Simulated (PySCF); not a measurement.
# C$_{4}$H$_{7}$ClO (SMILES Cl[C@H]1CCOC1): what the fields show

The calculation's input:

```
{"job": {"kind": "nmr", "xc": "PBE0", "basis": "pcSseg-1", "every": 2, "pop": false}, "charge": 0, "multiplicity": 1}
Cl    -1.797286    -1.204464    -1.410950
C     -0.843525    -0.625017    -0.018011
C      0.657421    -0.863120    -0.221402
C      1.263535     0.495410     0.154174
O      0.290509     1.446358    -0.212123
C     -0.955456     0.903896     0.149021
H     -1.241136    -1.153188     0.848794
H      0.859204    -1.085835    -1.268412
H      1.036838    -1.675760     0.393370
H      2.179431     0.729803    -0.386575
H      1.454977     0.543726     1.237047
H     -1.182408     1.140315     1.199678
H     -1.717002     1.350418    -0.490650
```

Run with:

```sh
OMP_NUM_THREADS=1 python ens_run.py task.json out
```

Geometry: GFN2-xTB, coordinate held.

These are results of PySCF 2.14.0, PBE0/pcSseg-1, SCF density, gas phase, non-relativistic, not measurements.

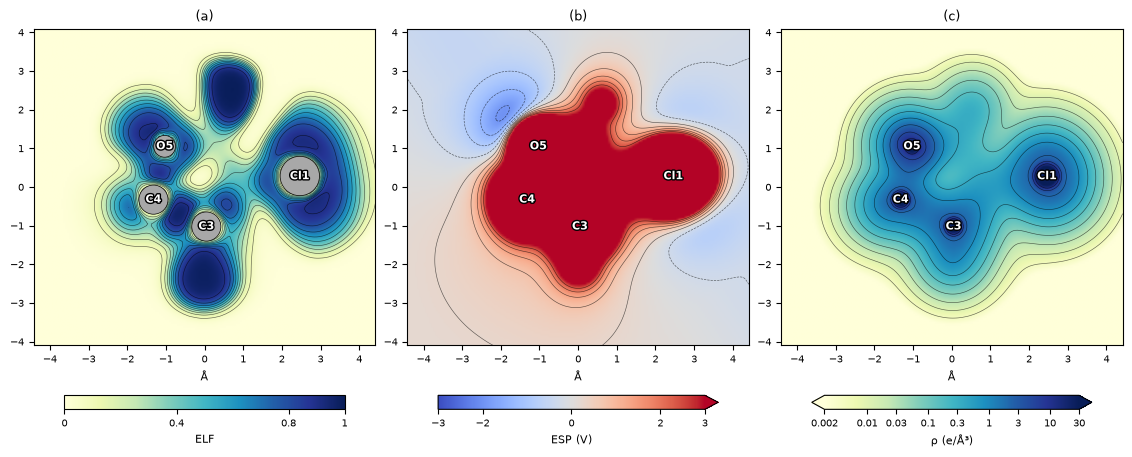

Figure 1. (a) electron localisation function; (b) electrostatic potential; (c) total electron density on the plane of atoms C3, C4 and O5. Grey discs cover the atomic cores in the ELF map.

Question: Interpret the plot.

Answer: Atoms in the plane: Cl, C and O.
C–O (1.41 Å): the density is about 2.1 e/Å³ at the midpoint, with its minimum of 1.8 e/Å³ about 0.5 Å from C; the ELF peaks at about 0.90 between the atoms: a shared but strongly polarised pair.
C–C (1.53 Å): the density is about 1.7 e/Å³ at the midpoint; the ELF peaks at about 0.95 between the atoms; a shared electron pair.
The ELF also peaks beside Cl1 and O5, away from the bonds: lone-pair regions.
Outside the dense part of the molecule the potential is most negative (−2.0 V) near O5.

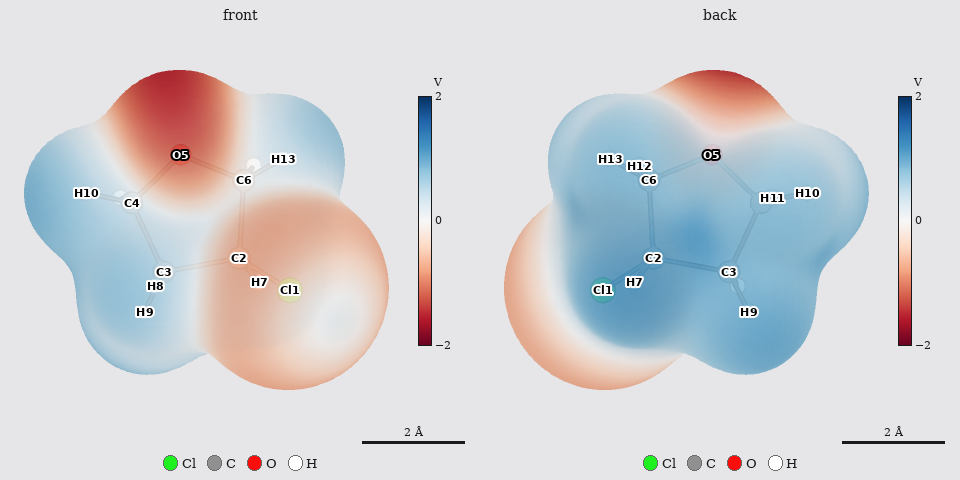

Figure 2. The electrostatic potential painted on the density surface at 0.002 e/bohr³, seen from the front and from behind; red is negative and blue positive.

Question: Where is the surface potential most negative and most positive?

Answer: The most negative region (about −1.5 V, or −35 kcal/mol for a unit charge) lies over O5, the most positive (about +1.2 V, or +28 kcal/mol for a unit charge) over C2 and H7. O5 is the likeliest acceptor of a hydrogen bond.

Question: How polar is the molecule by this calculation?

Answer: Its dipole moment is 2.34 D.

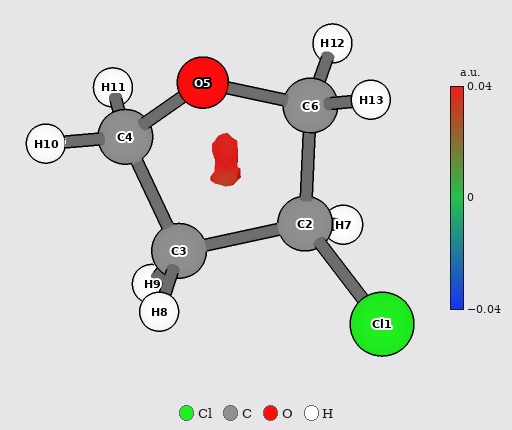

Figure 3. Non-covalent interaction (NCI) plot: the surface where the reduced density gradient is 0.5, for densities under 0.05 a.u., coloured by sign(λ₂)ρ; seen at a tilt.

Question: Identify the weak interactions.

Answer: Inside the ring or cage of C2, C3, C4, O5 and C6: steric crowding (red).

Time and hardware: the PBE0/pcSseg-1 NMR shielding run behind this (13 atoms in its input) took 12 s (wall time) on one thread of Arm Neoverse V2, with a peak memory of 0.7 GiB. The host was shared with other jobs, which can slow a run.
